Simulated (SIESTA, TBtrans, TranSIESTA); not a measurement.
# Green-function transport: 11 atomic layers of ZnSe(001), Se-terminated, between Ag(100) leads (relaxed at zero bias, lead layers held)

Aim: how much does the transmission of 11 atomic layers of ZnSe(001), Se-terminated, between Ag(100) leads (relaxed at zero bias, lead layers held) hang on the level of theory, and what does each level cost? The current runs along the third cell vector; the first and last atoms are layers of the leads.

Main program and level: SIESTA 5.4.2, TranSIESTA 5.4.2 and TBtrans 5.4.2; PBE, numerical atomic orbitals (DZP), PseudoDojo norm-conserving files converted to PSML; other levels are named step by step, in the first sound run; inputs show where later runs differ.

**1. Set-up**

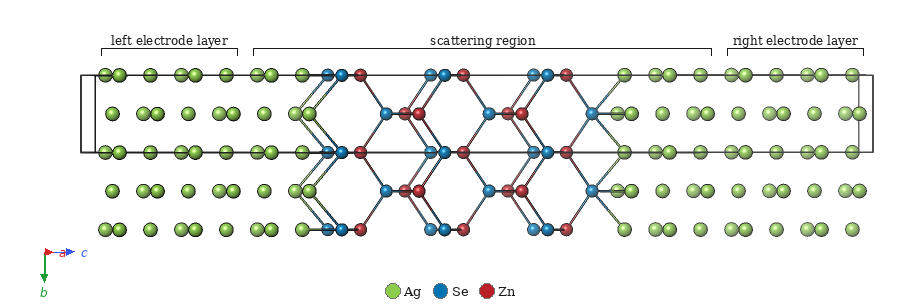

The cell as given, from the side, with the c axis across the page (silver green, selenium blue, zinc red). 1×2×1 cells are drawn. Some periodic images of atoms are drawn too.

The cell holds 37 atoms: 26 Ag, 6 Se and 5 Zn. Cell: a = 4.150 Å, b = 4.150 Å, c = 42.508 Å, α = 90.0°, β = 90.0°, γ = 90.0°. Regions: left electrode layer, 8 atoms (8 Ag); scattering region, 21 atoms (10 Ag, 6 Se and 5 Zn); right electrode layer, 8 atoms (8 Ag). The structure's axis is c.

**2. Relaxing the channel**

Contact distances set the coupling to the leads, so they are relaxed before any transport step; the lead layers are held so that they stay copies of the electrode cell.

RELAX.fdf reads:

```
SystemLabel RELAX
NumberOfAtoms 37
NumberOfSpecies 3
%block ChemicalSpeciesLabel
  1 47 Ag
  2 34 Se
  3 30 Zn
%endblock ChemicalSpeciesLabel
LatticeConstant 1.0 Ang
%block LatticeVectors
  4.150000 0.000000 0.000000
  0.000000 4.150000 0.000000
  0.000000 0.000000 42.507893
%endblock LatticeVectors
AtomicCoordinatesFormat Ang
%block AtomicCoordinatesAndAtomicSpecies
  0.000000 0.000000 1.037500 1
  2.075000 2.075000 1.037500 1
  2.075000 0.000000 3.112500 1
  0.000000 2.075000 3.112500 1
  0.000000 0.000000 5.187500 1
  2.075000 2.075000 5.187500 1
  2.075000 0.000000 7.262500 1
  0.000000 2.075000 7.262500 1
  0.000000 0.000000 9.337500 1
  2.075000 2.075000 9.337500 1
  2.075000 0.000000 11.412500 1
  0.000000 2.075000 11.412500 1
  0.000000 0.000000 13.186556 2
  2.075000 0.000000 14.592534 3
  2.075000 2.075000 15.998512 2
  0.000000 2.075000 17.404490 3
  0.000000 0.000000 18.810468 2
  2.075000 0.000000 20.216447 3
  2.075000 2.075000 21.622425 2
  0.000000 2.075000 23.028403 3
  0.000000 0.000000 24.434381 2
  2.075000 0.000000 25.840359 3
  2.075000 2.075000 27.246337 2
  2.075000 0.000000 29.020393 1
  0.000000 2.075000 29.020393 1
  0.000000 0.000000 31.095393 1
  2.075000 2.075000 31.095393 1
  2.075000 0.000000 33.170393 1
  0.000000 2.075000 33.170393 1
  0.000000 0.000000 35.245393 1
  2.075000 2.075000 35.245393 1
  2.075000 0.000000 37.320393 1
  0.000000 2.075000 37.320393 1
  0.000000 0.000000 39.395393 1
  2.075000 2.075000 39.395393 1
  2.075000 0.000000 41.470393 1
  0.000000 2.075000 41.470393 1
%endblock AtomicCoordinatesAndAtomicSpecies
XC.Functional GGA
XC.Authors PBE
PAO.BasisSize DZP
PAO.EnergyShift 0.01 Ry
PAO.SplitNorm 0.15
Mesh.Cutoff 250 Ry
ElectronicTemperature 800 K
Spin non-polarized
MaxSCFIterations 70
SCF.MustConverge true
SCF.DM.Tolerance 0.001
SCF.H.Tolerance 0.01 eV
SCF.Mixer.Method Pulay
SCF.Mixer.Weight 0.05
SCF.Mixer.History 10
WriteMullikenPop 1
%block kgrid.MonkhorstPack
  4 0 0 0.0
  0 4 0 0.0
  0 0 1 0.0
%endblock kgrid.MonkhorstPack
Diag.ParallelOverK true
MD.TypeOfRun Broyden
MD.Steps 16
MD.MaxForceTol 0.08 eV/Ang
MD.MaxDispl 0.15 Ang
Geometry.Must.Converge false
WriteForces true
WriteMDXmol true
%block Geometry.Constraints
  atom [1 -- 8]
  atom [30 -- 37]
%endblock Geometry.Constraints
```

Command:

```bash
OMP_NUM_THREADS=1 mpirun -n 4 siesta RELAX.fdf > relax.out
```

What it wrote:

```text
[set-up: chosen lines alone; mixer, timer, moment and ruler lines and repeats of a warning are left out throughout]
                           *  WELCOME TO SIESTA  *
reinit: Reading from file RELAX.fdf
reinit: System Label: RELAX
Semicore shell(s) with  8 electrons included in the valence for Ag
Semicore shell(s) with 10 electrons included in the valence for Se
Semicore shell(s) with  8 electrons included in the valence for Zn
%block PAO.Basis                 # Define Basis set
# WARNING: This information might be incomplete!
Ag                    5                    # Species label, number of l-shells
 n=4   0   1                         # n, l, Nzeta
   2.481
   1.000
 n=5   0   2                         # n, l, Nzeta
   6.899      5.057
   1.000      1.000
 n=4   1   1                         # n, l, Nzeta
   2.799
   1.000
 n=5   1   1                         # n, l, Nzeta
   6.899
   1.000
 n=4   2   2                         # n, l, Nzeta
   4.369      2.859
   1.000      1.000
Se                    4                    # Species label, number of l-shells
 n=4   0   2                         # n, l, Nzeta
   4.566      3.195
   1.000      1.000
 n=4   1   2                         # n, l, Nzeta
   5.831      4.139
   1.000      1.000
 n=3   2   1                         # n, l, Nzeta
   2.360
   1.000
 n=4   2   1                         # n, l, Nzeta
   5.831
   1.000
Zn                    5                    # Species label, number of l-shells
 n=3   0   1                         # n, l, Nzeta
   2.063
   1.000
 n=4   0   2                         # n, l, Nzeta
   5.524      3.917
   1.000      1.000
 n=3   1   1                         # n, l, Nzeta
   2.281
   1.000
 n=4   1   1                         # n, l, Nzeta
   5.524
   1.000
 n=3   2   2                         # n, l, Nzeta
   3.525      2.132
   1.000      1.000
%endblock PAO.Basis
siesta: System type = bulk
initatomlists: Number of atoms, orbitals, and projectors:     37   697   666
redata: Spin configuration                          = none
redata: Mesh Cutoff                                 =   250.0000 Ry
redata: Max. number of SCF Iter                     =       70
Total number of electrons:   690.000000
siesta: k-grid: Number of k-points = 11
  [ 1 -- 8 ]
  [ 30 -- 37 ]
                        Begin Broyden opt. move =      0
Attempting to read DM from file... Failed...
InitMesh: MESH = 40 x 40 x 432 = 691200
InitMesh: Mesh cutoff (required, used) =   250.000   256.759 Ry
[...]
iscf     Eharris(eV)        E_KS(eV)     FreeEng(eV)     dDmax    Ef(eV) dHmax(eV)
   scf:    1  -157158.153472  -157631.825575  -157632.083072  1.519088 -0.222421 64.054829
   scf:    2  -157372.595086  -157605.686251  -157605.844868  0.923212 -0.271445 89.047252
   scf:    3  -157777.961106  -157738.877488  -157739.036961  0.998521 -0.578029 19.430063
   scf:    4  -157801.500473  -157772.088768  -157772.219165  0.136582 -0.865169 22.326882
   scf:    5  -157900.919995  -157850.162495  -157850.287246  0.462362 -1.860114 15.340274
   scf:    6  -157860.908916  -157860.494342  -157860.634888  0.266163 -2.305644 16.296457
   scf:    7  -157864.507277  -157862.707786  -157862.836845  0.018097 -2.291438 13.249317
   scf:    8  -157865.971053  -157866.404534  -157866.516501  0.060073 -2.136691  1.683213
   scf:    9  -157863.180208  -157865.502684  -157865.621111  0.054761 -2.146388  6.737129
   scf:   10  -157866.368447  -157865.975084  -157866.092782  0.018799 -2.152737  4.806777
   scf:   11  -157866.599386  -157866.588777  -157866.704043  0.039885 -2.148710  0.505045
   scf:   12  -157866.525669  -157866.576335  -157866.692362  0.018269 -2.194278  0.930712
[... 94 or more further cycles, with the geometry moves between them ...]
   scf:    7  -157866.734984  -157866.734976  -157866.846921  0.000219 -2.287234  0.005759
SCF Convergence by DM+H criterion
max |DM_out - DM_in|         :     0.0002194090
max |H_out - H_in|      (eV) :     0.0057586562
SCF cycle converged after 7 iterations
[...]
siesta: E_KS(eV) =          -157866.7350
[...]
Max    0.120044    constrained
[...]
[... cut ...]
[...]
Begin Broyden opt. move =     13
[...]
InitMesh: MESH = 40 x 40 x 432 = 691200
InitMesh: Mesh cutoff (required, used) =   250.000   256.759 Ry
[...]
iscf     Eharris(eV)        E_KS(eV)     FreeEng(eV)     dDmax    Ef(eV) dHmax(eV)
   scf:    1  -157865.708650  -157866.352974  -157866.466356  0.063308 -2.265193  4.170851
   scf:    2  -149241.683486  -154999.420616  -154999.849046  2.250983 -1.357278402.500883
   scf:    3  -157886.106110  -157866.650448  -157866.763118  2.250631 -2.268497  2.112492
   scf:    4  -157866.727104  -157866.722362  -157866.835070  0.002623 -2.271488  0.721210
   scf:    5  -157866.730653  -157866.734784  -157866.847354  0.001881 -2.274618  0.331648
   scf:    6  -157866.737412  -157866.736243  -157866.848752  0.001349 -2.276488  0.223028
   scf:    7  -157866.738536  -157866.737673  -157866.850107  0.001884 -2.278992  0.106673
   scf:    8  -157866.737968  -157866.737970  -157866.850387  0.000963 -2.280075  0.034972
   scf:    9  -157866.737991  -157866.737999  -157866.850419  0.000222 -2.279999  0.017600
   scf:   10  -157866.737918  -157866.737982  -157866.850404  0.000138 -2.279782  0.039667
mix: Pulay -- inversion failed, > SVD [rank/size] 4 / 9
   scf:   11  -157866.738006  -157866.738006  -157866.850429  0.000053 -2.279705  0.005909
SCF Convergence by DM+H criterion
max |DM_out - DM_in|         :     0.0000531937
max |H_out - H_in|      (eV) :     0.0059087839
SCF cycle converged after 11 iterations
[...]
siesta: E_KS(eV) =          -157866.7380
[...]
Max    0.073595    constrained
[...]
outcoor: Relaxed atomic coordinates (Ang):
[...]
siesta: Final energy (eV):
siesta:  Band Struct. =  -23351.745442
siesta:       Kinetic =   62947.339520
siesta:       Hartree =  102325.750368
siesta:         Edftu =       0.000000
siesta:       Eso     =       0.000000
siesta:    Ext. field =       0.000000
siesta:         Exch. =  -22139.652556
siesta:         Corr. =   -1258.910149
siesta:     Bulk bias =       0.000000
siesta:   Exch.-corr. =  -23398.562704
siesta:  Ion-electron = -271008.136173
siesta:       Ion-ion =  -28733.129015
siesta:       Ekinion =       0.000000
siesta: D3 dispersion =       0.000000
siesta:         Total = -157866.738006
siesta:         Fermi =      -2.279705
[...]
WARNING: BASIS_ENTHALPY and BASIS_HARRIS_ENTHALPY files are deprecated. They will be removed in future releases.
[...]
Job completed
Job completed
```

Elapsed: 11 min, on 4 MPI ranks of Arm Neoverse V2, shared host; peak memory 1.3 GiB.

Relaxation path:

| step | energy less that of the first step (eV) |
| --- | --- |
| 1 | 0.0000 |
| 2 | -0.0266 |
| 3 | -0.0941 |
| 4 | -0.1023 |
| 5 | -0.1192 |
| 6 | -0.1213 |
| 7 | -0.1213 |
| 8 | -0.1213 |
| 9 | -0.1234 |
| 10 | -0.1221 |
| 11 | -0.1253 |
| 12 | -0.1247 |
| 13 | -0.1237 |

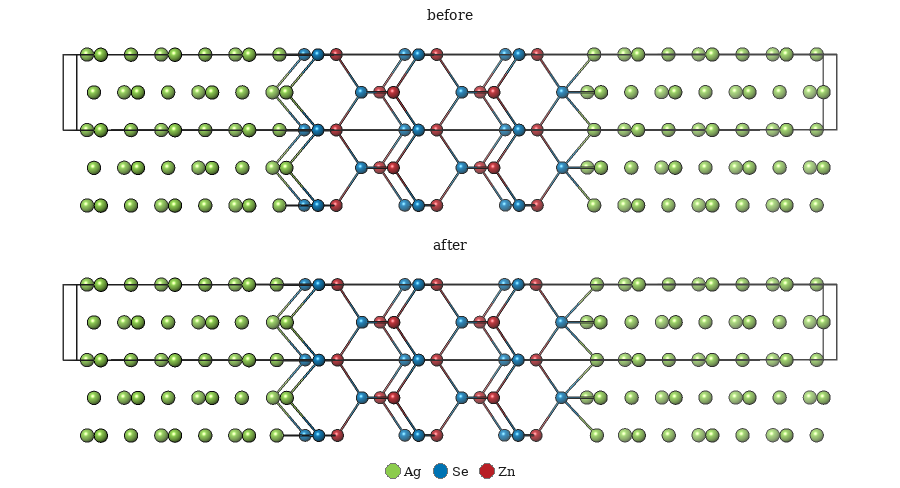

The structure before and after the relaxation, drawn at the same scale.

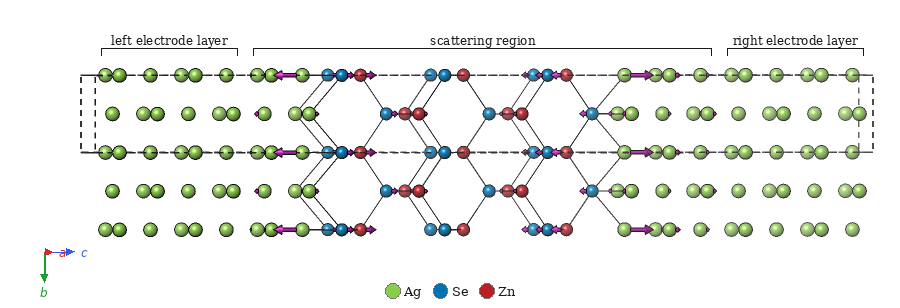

Displacements in the relaxation, exaggerated; the longest in the cell stands for 0.15 Å. 1×2×1 cells are drawn. Some periodic images of atoms are drawn too.

The atoms that moved most (Å):

| atom | dx | dy | dz | length |
| --- | --- | --- | --- | --- |
| Ag24 | 0.000 | 0.000 | 0.150 | 0.150 |
| Ag11 | 0.000 | 0.000 | -0.149 | 0.149 |
| Zn22 | 0.000 | 0.000 | -0.071 | 0.071 |
| Zn14 | 0.000 | 0.000 | 0.068 | 0.068 |
| Se13 | 0.000 | 0.000 | 0.050 | 0.050 |
| Se23 | 0.000 | 0.000 | -0.050 | 0.050 |
| Se15 | 0.000 | 0.000 | 0.045 | 0.045 |
| Se21 | 0.000 | 0.000 | -0.045 | 0.045 |

The relaxed structure:

```xyz
37
Lattice="4.1500 0.0000 0.0000 0.0000 4.1500 0.0000 0.0000 0.0000 42.5079" Properties=species:S:1:pos:R:3 pbc="T T T"
Ag    0.0000    0.0000    1.0375
Ag    2.0750    2.0750    1.0375
Ag    2.0750    0.0000    3.1125
Ag    0.0000    2.0750    3.1125
Ag    0.0000    0.0000    5.1875
Ag    2.0750    2.0750    5.1875
Ag    2.0750    0.0000    7.2625
Ag    0.0000    2.0750    7.2625
Ag    0.0000    0.0000    9.3248
Ag    2.0750    2.0750    9.3090
Ag    2.0750    0.0000   11.2636
Ag    0.0000    2.0750   11.4395
Se    0.0000    0.0000   13.2370
Zn    2.0750    0.0000   14.6608
Se    2.0750    2.0750   16.0439
Zn    0.0000    2.0750   17.4287
Se    0.0000    0.0000   18.8173
Zn    2.0750    0.0000   20.2178
Se    2.0750    2.0750   21.6179
Zn    0.0000    2.0750   23.0045
Se    0.0000    0.0000   24.3893
Zn    2.0750    0.0000   25.7695
Se    2.0750    2.0750   27.1965
Ag    2.0750    0.0000   29.1705
Ag    0.0000    2.0750   28.9952
Ag    0.0000    0.0000   31.1309
Ag    2.0750    2.0750   31.1158
Ag    2.0750    0.0000   33.1933
Ag    0.0000    2.0750   33.1926
Ag    0.0000    0.0000   35.2454
Ag    2.0750    2.0750   35.2454
Ag    2.0750    0.0000   37.3204
Ag    0.0000    2.0750   37.3204
Ag    0.0000    0.0000   39.3954
Ag    2.0750    2.0750   39.3954
Ag    2.0750    0.0000   41.4704
Ag    0.0000    2.0750   41.4704
```

This step gave:

```yaml
free_energy: -157866.8504 eV
fermi_energy: -2.280 eV
orbitals: 697
largest_force_component_on_a_free_atom: 0.07359 eV/Å
geometry_steps: 14
```

The path lists 13 of the run's 14 geometries; the energy of the last one is missing from the table. From the first geometry to the last the energy changes by -0.127 eV.

**3. The electrode**

This step: PBE, numerical atomic orbitals (DZP), PseudoDojo norm-conserving files converted to PSML; periodic bulk run (SIESTA 5.4.2).

System of this step: principal layer of the lead. Symmetry: Fm-3m, No. 225, cubic system. Conventional cell: a = 4.150 Å, b = 4.150 Å, c = 4.150 Å, α = 90.00°, β = 90.00°, γ = 90.00°. Nearest to Ag lie 12 Ag at 2.93 Å.

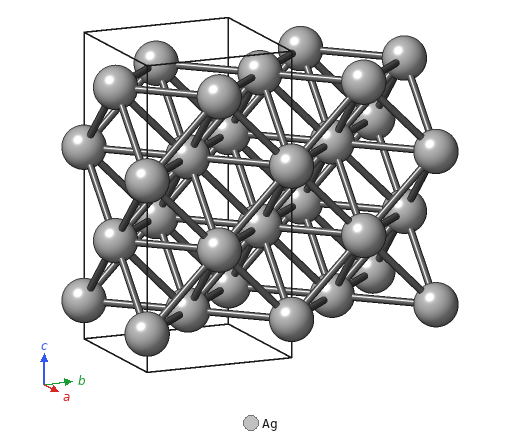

The cell of this step (silver light grey). 1×2×1 cells are drawn. Some periodic images of atoms are drawn too.

First the electrode alone: a periodic run of one principal layer, saved for the self-energies. Its Fermi level is the reference for all that follows.

ELEC.fdf reads:

```
SystemLabel ELEC
NumberOfAtoms 8
NumberOfSpecies 3
%block ChemicalSpeciesLabel
  1 47 Ag
  2 34 Se
  3 30 Zn
%endblock ChemicalSpeciesLabel
LatticeConstant 1.0 Ang
%block LatticeVectors
  4.150000 0.000000 0.000000
  0.000000 4.150000 0.000000
  0.000000 0.000000 8.300000
%endblock LatticeVectors
AtomicCoordinatesFormat Ang
%block AtomicCoordinatesAndAtomicSpecies
  0.000000 0.000000 1.037500 1
  2.075000 2.075000 1.037500 1
  2.075000 0.000000 3.112500 1
  0.000000 2.075000 3.112500 1
  0.000000 0.000000 5.187500 1
  2.075000 2.075000 5.187500 1
  2.075000 0.000000 7.262500 1
  0.000000 2.075000 7.262500 1
%endblock AtomicCoordinatesAndAtomicSpecies
XC.Functional GGA
XC.Authors PBE
PAO.BasisSize DZP
PAO.EnergyShift 0.01 Ry
PAO.SplitNorm 0.15
Mesh.Cutoff 300 Ry
ElectronicTemperature 300 K
Spin non-polarized
MaxSCFIterations 200
SCF.MustConverge true
SCF.DM.Tolerance 0.0001
SCF.H.Tolerance 0.001 eV
SCF.Mixer.Method Pulay
SCF.Mixer.Weight 0.05
SCF.Mixer.History 10
WriteMullikenPop 1
%block kgrid.MonkhorstPack
  6 0 0 0.0
  0 6 0 0.0
  0 0 12 0.0
%endblock kgrid.MonkhorstPack
Diag.ParallelOverK true
TS.HS.Save true
TS.DE.Save true
```

Command:

```bash
OMP_NUM_THREADS=1 mpirun -n 4 siesta ELEC.fdf > dzp.lead.out
```

What it wrote:

```text
[set-up: chosen lines alone; mixer, timer, moment and ruler lines and repeats of a warning are left out throughout]
                           *  WELCOME TO SIESTA  *
reinit: Reading from file ELEC.fdf
reinit: System Label: ELEC
Semicore shell(s) with  8 electrons included in the valence for Ag
Semicore shell(s) with 10 electrons included in the valence for Se
Semicore shell(s) with  8 electrons included in the valence for Zn
%block PAO.Basis                 # Define Basis set
# WARNING: This information might be incomplete!
Ag                    5                    # Species label, number of l-shells
 n=4   0   1                         # n, l, Nzeta
   2.481
   1.000
 n=5   0   2                         # n, l, Nzeta
   6.899      5.057
   1.000      1.000
 n=4   1   1                         # n, l, Nzeta
   2.799
   1.000
 n=5   1   1                         # n, l, Nzeta
   6.899
   1.000
 n=4   2   2                         # n, l, Nzeta
   4.369      2.859
   1.000      1.000
Se                    4                    # Species label, number of l-shells
 n=4   0   2                         # n, l, Nzeta
   4.566      3.195
   1.000      1.000
 n=4   1   2                         # n, l, Nzeta
   5.831      4.139
   1.000      1.000
 n=3   2   1                         # n, l, Nzeta
   2.360
   1.000
 n=4   2   1                         # n, l, Nzeta
   5.831
   1.000
Zn                    5                    # Species label, number of l-shells
 n=3   0   1                         # n, l, Nzeta
   2.063
   1.000
 n=4   0   2                         # n, l, Nzeta
   5.524      3.917
   1.000      1.000
 n=3   1   1                         # n, l, Nzeta
   2.281
   1.000
 n=4   1   1                         # n, l, Nzeta
   5.524
   1.000
 n=3   2   2                         # n, l, Nzeta
   3.525      2.132
   1.000      1.000
%endblock PAO.Basis
siesta: System type = bulk
initatomlists: Number of atoms, orbitals, and projectors:      8   152   144
redata: Spin configuration                          = none
redata: Mesh Cutoff                                 =   300.0000 Ry
redata: Max. number of SCF Iter                     =      200
Total number of electrons:   152.000000
siesta: k-grid: Number of k-points = 240
Attempting to read DM from file... Failed...
InitMesh: MESH = 48 x 48 x 90 = 207360
InitMesh: Mesh cutoff (required, used) =   300.000   324.961 Ry
[...]
iscf     Eharris(eV)        E_KS(eV)     FreeEng(eV)     dDmax    Ef(eV) dHmax(eV)
   scf:    1   -33626.765966   -33702.367965   -33702.377704  1.337438 -0.231572 13.179161
   scf:    2   -33720.193649   -33711.501987   -33711.512047  0.179377 -0.526206 11.363731
   scf:    3   -33748.043763   -33737.054961   -33737.061455  0.850529 -1.933627  0.555335
   scf:    4   -33736.408120   -33736.864621   -33736.870431  0.087527 -2.103785  1.002022
   scf:    5   -33737.217442   -33737.090571   -33737.097038  0.108393 -2.141066  0.178286
   scf:    6   -33737.091818   -33737.094392   -33737.100808  0.011917 -2.100508  0.074583
   scf:    7   -33737.095800   -33737.095522   -33737.101974  0.007305 -2.106330  0.007785
mix: Pulay -- inversion failed, > SVD [rank/size] 3 / 6
   scf:    8   -33737.095524   -33737.095523   -33737.101975  0.000057 -2.106058  0.007202
   scf:    9   -33737.095532   -33737.095528   -33737.101979  0.000145 -2.106015  0.005878
   scf:   10   -33737.095534   -33737.095531   -33737.101982  0.000119 -2.105980  0.004802
   scf:   11   -33737.095535   -33737.095533   -33737.101983  0.000097 -2.105953  0.003923
   scf:   12   -33737.095536   -33737.095535   -33737.101985  0.000100 -2.105977  0.003268
   scf:   13   -33737.095541   -33737.095539   -33737.101987  0.000335 -2.105829  0.000022
   scf:   14   -33737.095539   -33737.095539   -33737.101987  0.000000 -2.105829  0.000021
SCF Convergence by DM+H criterion
max |DM_out - DM_in|         :     0.0000002941
max |H_out - H_in|      (eV) :     0.0000211428
SCF cycle converged after 14 iterations
[...]
siesta: E_KS(eV) =           -33737.0955
[...]
Max    0.000479    constrained
[...]
siesta: Final energy (eV):
siesta:  Band Struct. =   -4818.943454
siesta:       Kinetic =   11528.622797
siesta:       Hartree =    7948.866836
siesta:         Edftu =       0.000000
siesta:       Eso     =       0.000000
siesta:    Ext. field =       0.000000
siesta:         Exch. =   -4763.548441
siesta:         Corr. =    -275.729129
siesta:     Bulk bias =       0.000000
siesta:   Exch.-corr. =   -5039.277570
siesta:  Ion-electron =  -28027.602796
siesta:       Ion-ion =  -20147.704805
siesta:       Ekinion =       0.000000
siesta: D3 dispersion =       0.000000
siesta:         Total =  -33737.095539
siesta:         Fermi =      -2.105829
[...]
WARNING: BASIS_ENTHALPY and BASIS_HARRIS_ENTHALPY files are deprecated. They will be removed in future releases.
[...]
Mulliken Atomic Populations:
Atom #   charge [q] valence [e]  Species
     1    -0.000000   19.000000  Ag
     2     0.000000   19.000000  Ag
     3    -0.000000   19.000000  Ag
     4     0.000000   19.000000  Ag
     5    -0.000000   19.000000  Ag
     6     0.000000   19.000000  Ag
     7    -0.000000   19.000000  Ag
     8     0.000000   19.000000  Ag
--------------------
 Total     0.000000
[...]
Job completed
Job completed
```

The job ended after 22 s (4 MPI ranks; peak memory 0.83 GiB).

Numbers from this step:

```yaml
free_energy: -33737.1020 eV
fermi_energy: -2.106 eV
orbitals: 152
largest_coupling_past_the_next_principal_layer: 0 eV
```

SIESTA lists orbital radii in bohr. The longest on the lead's atoms, 6.90 bohr, is 3.65 Å, so two such orbitals overlap up to 7.30 Å; the nearest atoms of layers two apart are 10.58 Å apart. The projectors of the pseudopotentials let the Hamiltonian reach a little farther than the overlap.

The open system couples each principal layer to its neighbours alone. The stored Hamiltonian has no element past the next layer.

(Continued in part 2 of 4.)

[Logs are printed without paths, hosts, clocks, repeated set-up lines and the standing remarks that a program may print on its own settings, such as how far it seeks lower states.]

[Hosts, paths, dates, database ids (printed as entryN), source tags and the programs' standing remarks are cut or masked in the printed files.]

[The hand estimate by Mott's formula is printed only where it lies within 25 % of the full integral.]
